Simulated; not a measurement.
# Run report: C$_{2}$H$_{7}$FGaN, molecular dynamics (part 1 of 5)

System: C$_{2}$H$_{7}$FGaN.
Method: RKS PBE/def2-SVP.

It belongs to a series of runs on one base structure; here: dynamics from the highest image of the converged band.

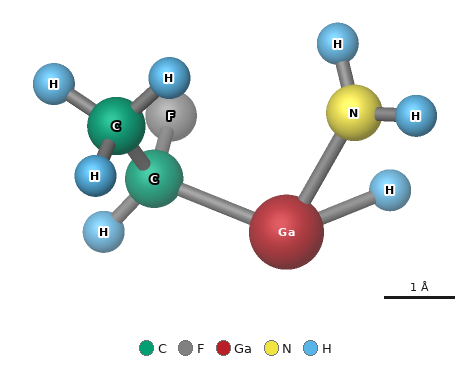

**Figure 1.** The starting structure (ball-and-stick view, seen at a tilt). Sticks mark near contacts.

**Summary**

```tsv
quantity	value
outcome	finished
mean temperature over the second half	902 K
trajectory	200 steps, 100 fs
ensemble	nve
temperature in the input	100.0 K
time step	0.5 fs
potential energy (last step)	−58745.2490 eV
mean-field energy (last step)	−58745.2490 eV
largest force (length of the vector) (last step)	4.608 eV/Å
hardware	2 threads of AMD EPYC (Zen 4), 16 GiB of memory available, shared host
wall time	5.3 min (CPU time 10 min)
peak memory	0.19 GiB
```

**Remarks**

So short a trajectory is not equilibrated.

**Input**
```yaml
crystal:
  periodic: [false, false, false]
  atoms:
    - { symbol: C, position_ang: [-0.984319, -0.159331, 1.281821] }
    - { symbol: C, position_ang: [0.490662, 0.137145, 1.141975] }
    - { symbol: F, position_ang: [1.199357, -1.068298, 0.901633] }
    - { symbol: Ga, position_ang: [0.965797, 1.204368, -0.556961] }
    - { symbol: "N", position_ang: [0.169685, -0.027836, -1.952148] }
    - { symbol: H, position_ang: [-1.169438, -0.935818, 2.055574] }
    - { symbol: H, position_ang: [-1.424606, -0.5136, 0.324714] }
    - { symbol: H, position_ang: [-1.529371, 0.759977, 1.582591] }
    - { symbol: H, position_ang: [0.910121, 0.585353, 2.06857] }
    - { symbol: H, position_ang: [1.5825, 0.662964, -2.021316] }
    - { symbol: H, position_ang: [-0.068939, 0.335916, -2.883983] }
    - { symbol: H, position_ang: [-0.064247, -1.036242, -1.90857] }
basis:
  gaussian: { orbitals: def2-SVP }
hamiltonian:
  xc: pbe
md:
  timestep: 0.5
  n_steps: 200
  ensemble: nve
  temperature: 100.0
  initial_velocities: maxwell_boltzmann
  seed: 11966
```

Run as:
```bash
dft run input.yaml --threads 2 --pin off --max-ram 3072MiB --backend cpu --events-out ev --progress --plain --runs-dir out
```

**The program's output**
```
Engine: dft, x86_64-unknown-linux-gnu
Functional definition: PBE
  parameter kappa = 0.804
  parameter beta = 0.06672455060314922
  exchange = pbe_x(kappa = kappa, mu = beta*pi^2/3)
  correlation = pbe_c(beta = beta)
1397 factors; their error is unknown
mean field evaluation 1: about -58726.5333 eV, gradient 8.8e1 eV
mean field evaluation 2: about -58635.3524 eV, gradient 1.7e2 eV
mean field evaluation 4: about -58739.8288 eV, gradient 3.7e1 eV
mean field evaluation 8: about -58744.0542 eV, gradient 7.0e-1 eV
mean field evaluation 16: about -58743.9893 eV, gradient 1.2e-3 eV
mean field -58743.98929677 eV, -2158.8017885504 hartree, gradient 6.2e-5 eV, S^2 0.000000; 0 other end points of the search recorded, 0 dependent functions left out
the calculation of the forces begins
reference -58743.98933431 eV, -2158.8017899300 hartree; 33, 33 occupied and 90, 90 virtual orbitals, 1397 factors
md step     0: t =     0.00 fs  T =   100.0 K  F+E_penalty+E_count = -58743.98929677 eV  E_kin = 0.129260 eV  conserved = -58743.86003677 eV  (31 SCF iters)
these checks for a lower state are left out or cut short: starts, cluster_reference, orbital_swaps, neighbouring_geometries, increment
1397 factors; their error is unknown
mean field -58743.98401525 eV, -2158.8015944579 hartree, gradient 1.0e-5 eV, S^2 0.000000; 0 other end points of the search recorded, 0 dependent functions left out
the calculation of the forces begins
reference -58743.98405276 eV, -2158.8015958365 hartree; 33, 33 occupied and 90, 90 virtual orbitals, 1397 factors
md step     1: t =     0.50 fs  T =    96.0 K  F+E_penalty+E_count = -58743.98401525 eV  E_kin = 0.124038 eV  conserved = -58743.85997727 eV  (36 SCF iters)
[... from here on the SCF iterations and repeated set-up lines of each step are left out, up to the last step ...]
md step     2: t =     1.00 fs  T =    85.0 K  F+E_penalty+E_count = -58743.96958728 eV  E_kin = 0.109859 eV  conserved = -58743.85972785 eV  (36 SCF iters)
md step     3: t =     1.50 fs  T =    70.2 K  F+E_penalty+E_count = -58743.95005634 eV  E_kin = 0.090696 eV  conserved = -58743.85936036 eV  (35 SCF iters)
md step     4: t =     2.00 fs  T =    55.9 K  F+E_penalty+E_count = -58743.93123798 eV  E_kin = 0.072230 eV  conserved = -58743.85900786 eV  (35 SCF iters)
md step     5: t =     2.50 fs  T =    46.3 K  F+E_penalty+E_count = -58743.91864847 eV  E_kin = 0.059837 eV  conserved = -58743.85881154 eV  (35 SCF iters)
md step     6: t =     3.00 fs  T =    43.7 K  F+E_penalty+E_count = -58743.91534818 eV  E_kin = 0.056500 eV  conserved = -58743.85884867 eV  (35 SCF iters)
md step     7: t =     3.50 fs  T =    47.7 K  F+E_penalty+E_count = -58743.92077758 eV  E_kin = 0.061689 eV  conserved = -58743.85908839 eV  (36 SCF iters)
md step     8: t =     4.00 fs  T =    55.6 K  F+E_penalty+E_count = -58743.93121810 eV  E_kin = 0.071805 eV  conserved = -58743.85941272 eV  (36 SCF iters)
md step     9: t =     4.50 fs  T =    63.4 K  F+E_penalty+E_count = -58743.94158022 eV  E_kin = 0.081897 eV  conserved = -58743.85968349 eV  (35 SCF iters)
md step    10: t =     5.00 fs  T =    67.9 K  F+E_penalty+E_count = -58743.94753208 eV  E_kin = 0.087727 eV  conserved = -58743.85980496 eV  (34 SCF iters)
md step    11: t =     5.50 fs  T =    67.5 K  F+E_penalty+E_count = -58743.94700161 eV  E_kin = 0.087246 eV  conserved = -58743.85975586 eV  (35 SCF iters)
md step    12: t =     6.00 fs  T =    62.7 K  F+E_penalty+E_count = -58743.94059420 eV  E_kin = 0.081021 eV  conserved = -58743.85957276 eV  (34 SCF iters)
md step    13: t =     6.50 fs  T =    55.5 K  F+E_penalty+E_count = -58743.93106827 eV  E_kin = 0.071745 eV  conserved = -58743.85932338 eV  (35 SCF iters)
md step    14: t =     7.00 fs  T =    48.9 K  F+E_penalty+E_count = -58743.92227025 eV  E_kin = 0.063186 eV  conserved = -58743.85908434 eV  (35 SCF iters)
md step    15: t =     7.50 fs  T =    45.7 K  F+E_penalty+E_count = -58743.91793375 eV  E_kin = 0.059015 eV  conserved = -58743.85891887 eV  (33 SCF iters)
md step    16: t =     8.00 fs  T =    47.8 K  F+E_penalty+E_count = -58743.92066654 eV  E_kin = 0.061801 eV  conserved = -58743.85886544 eV  (33 SCF iters)
md step    17: t =     8.50 fs  T =    56.0 K  F+E_penalty+E_count = -58743.93132177 eV  E_kin = 0.072389 eV  conserved = -58743.85893286 eV  (33 SCF iters)
md step    18: t =     9.00 fs  T =    69.4 K  F+E_penalty+E_count = -58743.94885178 eV  E_kin = 0.089752 eV  conserved = -58743.85910022 eV  (35 SCF iters)
md step    19: t =     9.50 fs  T =    86.1 K  F+E_penalty+E_count = -58743.97064180 eV  E_kin = 0.111319 eV  conserved = -58743.85932276 eV  (35 SCF iters)
md step    20: t =    10.00 fs  T =   103.4 K  F+E_penalty+E_count = -58743.99321876 eV  E_kin = 0.133674 eV  conserved = -58743.85954485 eV  (35 SCF iters)
md step    21: t =    10.50 fs  T =   118.7 K  F+E_penalty+E_count = -58744.01314882 eV  E_kin = 0.153438 eV  conserved = -58743.85971045 eV  (35 SCF iters)
md step    22: t =    11.00 fs  T =   130.1 K  F+E_penalty+E_count = -58744.02793459 eV  E_kin = 0.168161 eV  conserved = -58743.85977328 eV  (35 SCF iters)
md step    23: t =    11.50 fs  T =   137.0 K  F+E_penalty+E_count = -58744.03674685 eV  E_kin = 0.177042 eV  conserved = -58743.85970528 eV  (35 SCF iters)
md step    24: t =    12.00 fs  T =   140.3 K  F+E_penalty+E_count = -58744.04084748 eV  E_kin = 0.181341 eV  conserved = -58743.85950692 eV  (35 SCF iters)
md step    25: t =    12.50 fs  T =   142.6 K  F+E_penalty+E_count = -58744.04353793 eV  E_kin = 0.184318 eV  conserved = -58743.85921951 eV  (35 SCF iters)
md step    26: t =    13.00 fs  T =   147.4 K  F+E_penalty+E_count = -58744.04946349 eV  E_kin = 0.190535 eV  conserved = -58743.85892845 eV  (35 SCF iters)
md step    27: t =    13.50 fs  T =   158.2 K  F+E_penalty+E_count = -58744.06327128 eV  E_kin = 0.204534 eV  conserved = -58743.85873740 eV  (35 SCF iters)
md step    28: t =    14.00 fs  T =   177.4 K  F+E_penalty+E_count = -58744.08801930 eV  E_kin = 0.229300 eV  conserved = -58743.85871964 eV  (34 SCF iters)
md step    29: t =    14.50 fs  T =   205.2 K  F+E_penalty+E_count = -58744.12407739 eV  E_kin = 0.265204 eV  conserved = -58743.85887320 eV  (35 SCF iters)
md step    30: t =    15.00 fs  T =   239.9 K  F+E_penalty+E_count = -58744.16916506 eV  E_kin = 0.310046 eV  conserved = -58743.85911953 eV  (35 SCF iters)
md step    31: t =    15.50 fs  T =   278.7 K  F+E_penalty+E_count = -58744.21953892 eV  E_kin = 0.360190 eV  conserved = -58743.85934889 eV  (35 SCF iters)
md step    32: t =    16.00 fs  T =   318.9 K  F+E_penalty+E_count = -58744.27166497 eV  E_kin = 0.412188 eV  conserved = -58743.85947733 eV  (34 SCF iters)
md step    33: t =    16.50 fs  T =   359.0 K  F+E_penalty+E_count = -58744.32353386 eV  E_kin = 0.464058 eV  conserved = -58743.85947617 eV  (35 SCF iters)
md step    34: t =    17.00 fs  T =   399.0 K  F+E_penalty+E_count = -58744.37514865 eV  E_kin = 0.515781 eV  conserved = -58743.85936789 eV  (35 SCF iters)
md step    35: t =    17.50 fs  T =   440.2 K  F+E_penalty+E_count = -58744.42822043 eV  E_kin = 0.569017 eV  conserved = -58743.85920341 eV  (35 SCF iters)
md step    36: t =    18.00 fs  T =   484.6 K  F+E_penalty+E_count = -58744.48540041 eV  E_kin = 0.626362 eV  conserved = -58743.85903850 eV  (33 SCF iters)
md step    37: t =    18.50 fs  T =   534.2 K  F+E_penalty+E_count = -58744.54940127 eV  E_kin = 0.690480 eV  conserved = -58743.85892077 eV  (33 SCF iters)
md step    38: t =    19.00 fs  T =   590.6 K  F+E_penalty+E_count = -58744.62223529 eV  E_kin = 0.763353 eV  conserved = -58743.85888234 eV  (33 SCF iters)
md step    39: t =    19.50 fs  T =   654.3 K  F+E_penalty+E_count = -58744.70468304 eV  E_kin = 0.845743 eV  conserved = -58743.85893968 eV  (33 SCF iters)
md step    40: t =    20.00 fs  T =   724.8 K  F+E_penalty+E_count = -58744.79601576 eV  E_kin = 0.936921 eV  conserved = -58743.85909440 eV  (33 SCF iters)
md step    41: t =    20.50 fs  T =   800.4 K  F+E_penalty+E_count = -58744.89396172 eV  E_kin = 1.034626 eV  conserved = -58743.85933618 eV  (33 SCF iters)
md step    42: t =    21.00 fs  T =   878.3 K  F+E_penalty+E_count = -58744.99489381 eV  E_kin = 1.135254 eV  conserved = -58743.85963969 eV  (33 SCF iters)
md step    43: t =    21.50 fs  T =   954.9 K  F+E_penalty+E_count = -58745.09426494 eV  E_kin = 1.234304 eV  conserved = -58743.85996089 eV  (32 SCF iters)
md step    44: t =    22.00 fs  T =  1026.7 K  F+E_penalty+E_count = -58745.18733667 eV  E_kin = 1.327099 eV  conserved = -58743.86023748 eV  (32 SCF iters)
md step    45: t =    22.50 fs  T =  1090.6 K  F+E_penalty+E_count = -58745.27016950 eV  E_kin = 1.409767 eV  conserved = -58743.86040278 eV  (32 SCF iters)
md step    46: t =    23.00 fs  T =  1145.2 K  F+E_penalty+E_count = -58745.34065709 eV  E_kin = 1.480248 eV  conserved = -58743.86040921 eV  (32 SCF iters)
md step    47: t =    23.50 fs  T =  1190.6 K  F+E_penalty+E_count = -58745.39921115 eV  E_kin = 1.538949 eV  conserved = -58743.86026187 eV  (33 SCF iters)
md step    48: t =    24.00 fs  T =  1229.0 K  F+E_penalty+E_count = -58745.44862044 eV  E_kin = 1.588586 eV  conserved = -58743.86003418 eV  (33 SCF iters)
md step    49: t =    24.50 fs  T =  1263.4 K  F+E_penalty+E_count = -58745.49286868 eV  E_kin = 1.633021 eV  conserved = -58743.85984765 eV  (32 SCF iters)
md step    50: t =    25.00 fs  T =  1296.2 K  F+E_penalty+E_count = -58745.53525495 eV  E_kin = 1.675441 eV  conserved = -58743.85981377 eV  (32 SCF iters)
md step    51: t =    25.50 fs  T =  1328.1 K  F+E_penalty+E_count = -58745.57669319 eV  E_kin = 1.716723 eV  conserved = -58743.85997018 eV  (32 SCF iters)
md step    52: t =    26.00 fs  T =  1357.6 K  F+E_penalty+E_count = -58745.61512971 eV  E_kin = 1.754872 eV  conserved = -58743.86025810 eV  (32 SCF iters)
md step    53: t =    26.50 fs  T =  1381.6 K  F+E_penalty+E_count = -58745.64640978 eV  E_kin = 1.785850 eV  conserved = -58743.86055983 eV  (31 SCF iters)
md step    54: t =    27.00 fs  T =  1396.6 K  F+E_penalty+E_count = -58745.66606720 eV  E_kin = 1.805308 eV  conserved = -58743.86075963 eV  (31 SCF iters)
md step    55: t =    27.50 fs  T =  1400.5 K  F+E_penalty+E_count = -58745.67111714 eV  E_kin = 1.810325 eV  conserved = -58743.86079165 eV  (31 SCF iters)
md step    56: t =    28.00 fs  T =  1392.9 K  F+E_penalty+E_count = -58745.66112968 eV  E_kin = 1.800480 eV  conserved = -58743.86064987 eV  (31 SCF iters)
md step    57: t =    28.50 fs  T =  1375.5 K  F+E_penalty+E_count = -58745.63837392 eV  E_kin = 1.777997 eV  conserved = -58743.86037645 eV  (32 SCF iters)
md step    58: t =    29.00 fs  T =  1351.7 K  F+E_penalty+E_count = -58745.60718618 eV  E_kin = 1.747143 eV  conserved = -58743.86004317 eV  (31 SCF iters)
md step    59: t =    29.50 fs  T =  1325.3 K  F+E_penalty+E_count = -58745.57285495 eV  E_kin = 1.713124 eV  conserved = -58743.85973125 eV  (31 SCF iters)
md step    60: t =    30.00 fs  T =  1300.3 K  F+E_penalty+E_count = -58745.54033664 eV  E_kin = 1.680822 eV  conserved = -58743.85951428 eV  (31 SCF iters)
md step    61: t =    30.50 fs  T =  1279.3 K  F+E_penalty+E_count = -58745.51309242 eV  E_kin = 1.653652 eV  conserved = -58743.85944061 eV  (31 SCF iters)
md step    62: t =    31.00 fs  T =  1263.2 K  F+E_penalty+E_count = -58745.49232398 eV  E_kin = 1.632804 eV  conserved = -58743.85952005 eV  (31 SCF iters)
md step    63: t =    31.50 fs  T =  1251.0 K  F+E_penalty+E_count = -58745.47682329 eV  E_kin = 1.617103 eV  conserved = -58743.85972017 eV  (31 SCF iters)
md step    64: t =    32.00 fs  T =  1240.5 K  F+E_penalty+E_count = -58745.46348594 eV  E_kin = 1.603508 eV  conserved = -58743.85997770 eV  (31 SCF iters)
md step    65: t =    32.50 fs  T =  1228.6 K  F+E_penalty+E_count = -58745.44831815 eV  E_kin = 1.588101 eV  conserved = -58743.86021698 eV  (31 SCF iters)
md step    66: t =    33.00 fs  T =  1212.5 K  F+E_penalty+E_count = -58745.42764995 eV  E_kin = 1.567283 eV  conserved = -58743.86036712 eV  (31 SCF iters)
md step    67: t =    33.50 fs  T =  1190.5 K  F+E_penalty+E_count = -58745.39925552 eV  E_kin = 1.538876 eV  conserved = -58743.86037977 eV  (31 SCF iters)
md step    68: t =    34.00 fs  T =  1162.7 K  F+E_penalty+E_count = -58745.36310613 eV  E_kin = 1.502865 eV  conserved = -58743.86024104 eV  (31 SCF iters)
md step    69: t =    34.50 fs  T =  1130.7 K  F+E_penalty+E_count = -58745.32155042 eV  E_kin = 1.461567 eV  conserved = -58743.85998307 eV  (31 SCF iters)
md step    70: t =    35.00 fs  T =  1097.8 K  F+E_penalty+E_count = -58745.27875353 eV  E_kin = 1.419065 eV  conserved = -58743.85968901 eV  (31 SCF iters)
md step    71: t =    35.50 fs  T =  1067.5 K  F+E_penalty+E_count = -58745.23935507 eV  E_kin = 1.379879 eV  conserved = -58743.85947612 eV  (31 SCF iters)
md step    72: t =    36.00 fs  T =  1042.2 K  F+E_penalty+E_count = -58745.20665134 eV  E_kin = 1.347205 eV  conserved = -58743.85944649 eV  (31 SCF iters)
md step    73: t =    36.50 fs  T =  1022.3 K  F+E_penalty+E_count = -58745.18103759 eV  E_kin = 1.321405 eV  conserved = -58743.85963246 eV  (31 SCF iters)
md step    74: t =    37.00 fs  T =  1005.4 K  F+E_penalty+E_count = -58745.15953433 eV  E_kin = 1.299564 eV  conserved = -58743.85997059 eV  (31 SCF iters)
md step    75: t =    37.50 fs  T =   987.5 K  F+E_penalty+E_count = -58745.13676393 eV  E_kin = 1.276433 eV  conserved = -58743.86033070 eV  (31 SCF iters)
md step    76: t =    38.00 fs  T =   964.2 K  F+E_penalty+E_count = -58745.10693639 eV  E_kin = 1.246354 eV  conserved = -58743.86058265 eV  (30 SCF iters)
md step    77: t =    38.50 fs  T =   932.4 K  F+E_penalty+E_count = -58745.06585826 eV  E_kin = 1.205204 eV  conserved = -58743.86065454 eV  (31 SCF iters)
md step    78: t =    39.00 fs  T =   890.9 K  F+E_penalty+E_count = -58745.01208734 eV  E_kin = 1.151538 eV  conserved = -58743.86054963 eV  (32 SCF iters)
md step    79: t =    39.50 fs  T =   840.6 K  F+E_penalty+E_count = -58744.94693957 eV  E_kin = 1.086613 eV  conserved = -58743.86032661 eV  (31 SCF iters)
md step    80: t =    40.00 fs  T =   784.1 K  F+E_penalty+E_count = -58744.87362254 eV  E_kin = 1.013559 eV  conserved = -58743.86006360 eV  (31 SCF iters)
md step    81: t =    40.50 fs  T =   724.3 K  F+E_penalty+E_count = -58744.79604947 eV  E_kin = 0.936230 eV  conserved = -58743.85981945 eV  (31 SCF iters)
md step    82: t =    41.00 fs  T =   664.0 K  F+E_penalty+E_count = -58744.71789660 eV  E_kin = 0.858276 eV  conserved = -58743.85962109 eV  (31 SCF iters)
md step    83: t =    41.50 fs  T =   605.5 K  F+E_penalty+E_count = -58744.64215928 eV  E_kin = 0.782695 eV  conserved = -58743.85946409 eV  (31 SCF iters)
md step    84: t =    42.00 fs  T =   550.7 K  F+E_penalty+E_count = -58744.57117169 eV  E_kin = 0.711841 eV  conserved = -58743.85933095 eV  (31 SCF iters)
md step    85: t =    42.50 fs  T =   501.1 K  F+E_penalty+E_count = -58744.50686571 eV  E_kin = 0.647659 eV  conserved = -58743.85920689 eV  (31 SCF iters)
md step    86: t =    43.00 fs  T =   457.9 K  F+E_penalty+E_count = -58744.45099691 eV  E_kin = 0.591903 eV  conserved = -58743.85909357 eV  (31 SCF iters)
md step    87: t =    43.50 fs  T =   422.5 K  F+E_penalty+E_count = -58744.40513744 eV  E_kin = 0.546129 eV  conserved = -58743.85900843 eV  (31 SCF iters)
md step    88: t =    44.00 fs  T =   395.7 K  F+E_penalty+E_count = -58744.37047050 eV  E_kin = 0.511504 eV  conserved = -58743.85896672 eV  (31 SCF iters)
md step    89: t =    44.50 fs  T =   378.0 K  F+E_penalty+E_count = -58744.34760368 eV  E_kin = 0.488636 eV  conserved = -58743.85896777 eV  (31 SCF iters)
md step    90: t =    45.00 fs  T =   369.5 K  F+E_penalty+E_count = -58744.33660334 eV  E_kin = 0.477613 eV  conserved = -58743.85899006 eV  (31 SCF iters)
md step    91: t =    45.50 fs  T =   370.0 K  F+E_penalty+E_count = -58744.33730423 eV  E_kin = 0.478300 eV  conserved = -58743.85900463 eV  (31 SCF iters)
md step    92: t =    46.00 fs  T =   379.6 K  F+E_penalty+E_count = -58744.34969426 eV  E_kin = 0.490693 eV  conserved = -58743.85900145 eV  (31 SCF iters)
md step    93: t =    46.50 fs  T =   398.4 K  F+E_penalty+E_count = -58744.37400236 eV  E_kin = 0.514995 eV  conserved = -58743.85900769 eV  (31 SCF iters)
md step    94: t =    47.00 fs  T =   426.4 K  F+E_penalty+E_count = -58744.41023266 eV  E_kin = 0.551152 eV  conserved = -58743.85908035 eV  (31 SCF iters)
md step    95: t =    47.50 fs  T =   462.7 K  F+E_penalty+E_count = -58744.45729115 eV  E_kin = 0.598024 eV  conserved = -58743.85926744 eV  (31 SCF iters)
md step    96: t =    48.00 fs  T =   505.0 K  F+E_penalty+E_count = -58744.51227911 eV  E_kin = 0.652713 eV  conserved = -58743.85956573 eV  (31 SCF iters)
md step    97: t =    48.50 fs  T =   549.8 K  F+E_penalty+E_count = -58744.57055776 eV  E_kin = 0.710648 eV  conserved = -58743.85991001 eV  (31 SCF iters)
md step    98: t =    49.00 fs  T =   593.0 K  F+E_penalty+E_count = -58744.62673261 eV  E_kin = 0.766527 eV  conserved = -58743.86020562 eV  (31 SCF iters)
md step    99: t =    49.50 fs  T =   631.1 K  F+E_penalty+E_count = -58744.67611072 eV  E_kin = 0.815740 eV  conserved = -58743.86037104 eV  (32 SCF iters)
md step   100: t =    50.00 fs  T =   661.9 K  F+E_penalty+E_count = -58744.71596290 eV  E_kin = 0.855592 eV  conserved = -58743.86037110 eV  (32 SCF iters)
md step   101: t =    50.50 fs  T =   685.4 K  F+E_penalty+E_count = -58744.74611317 eV  E_kin = 0.885894 eV  conserved = -58743.86021941 eV  (32 SCF iters)
md step   102: t =    51.00 fs  T =   703.1 K  F+E_penalty+E_count = -58744.76876407 eV  E_kin = 0.908796 eV  conserved = -58743.85996785 eV  (32 SCF iters)
md step   103: t =    51.50 fs  T =   718.0 K  F+E_penalty+E_count = -58744.78771494 eV  E_kin = 0.928027 eV  conserved = -58743.85968789 eV  (32 SCF iters)
md step   104: t =    52.00 fs  T =   733.3 K  F+E_penalty+E_count = -58744.80726368 eV  E_kin = 0.947814 eV  conserved = -58743.85944953 eV  (32 SCF iters)
md step   105: t =    52.50 fs  T =   751.8 K  F+E_penalty+E_count = -58744.83110844 eV  E_kin = 0.971805 eV  conserved = -58743.85930380 eV  (32 SCF iters)
md step   106: t =    53.00 fs  T =   775.4 K  F+E_penalty+E_count = -58744.86152123 eV  E_kin = 1.002245 eV  conserved = -58743.85927604 eV  (31 SCF iters)
md step   107: t =    53.50 fs  T =   804.3 K  F+E_penalty+E_count = -58744.89894362 eV  E_kin = 1.039581 eV  conserved = -58743.85936232 eV  (31 SCF iters)
md step   108: t =    54.00 fs  T =   837.5 K  F+E_penalty+E_count = -58744.94204174 eV  E_kin = 1.082507 eV  conserved = -58743.85953489 eV  (31 SCF iters)
md step   109: t =    54.50 fs  T =   873.0 K  F+E_penalty+E_count = -58744.98814980 eV  E_kin = 1.128401 eV  conserved = -58743.85974898 eV  (31 SCF iters)
```
